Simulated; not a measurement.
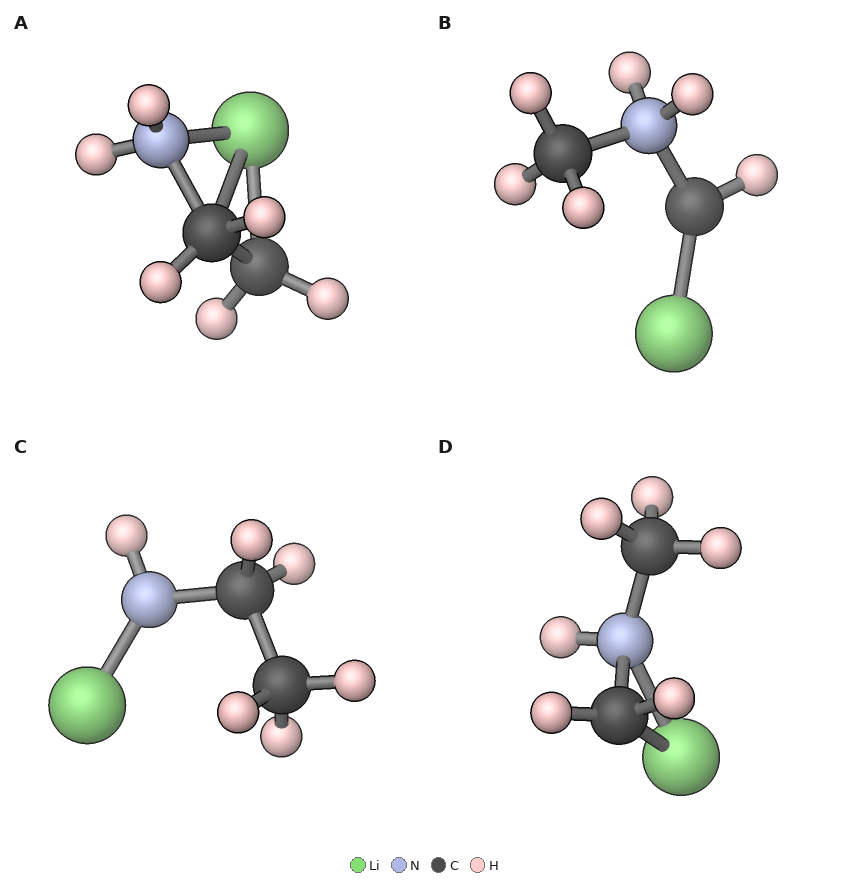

4 stationary structures of one formula. Geometries: PBE0-D4/def2-TZVP. Electronic energies: RHF-CCSD(T) (frozen core)/def2-TZVPP, without zero-point energy. No frequency run is at hand to confirm each as a minimum. Each is one conformer, not always the lowest.

**Which is lowest in energy, and by how much?**

C is lowest; A lies 35.2 kJ/mol above it, D lies 95.2 kJ/mol above it, B lies 370.6 kJ/mol above it.

Cost: 4 timed runs behind this (CCSD(T)/def2-TZVPP; inputs of 10 atoms) took 64 to 68 s of wall time each, on 2 threads of Arm Neoverse V1. The hosts were shared, and the program was a development build.
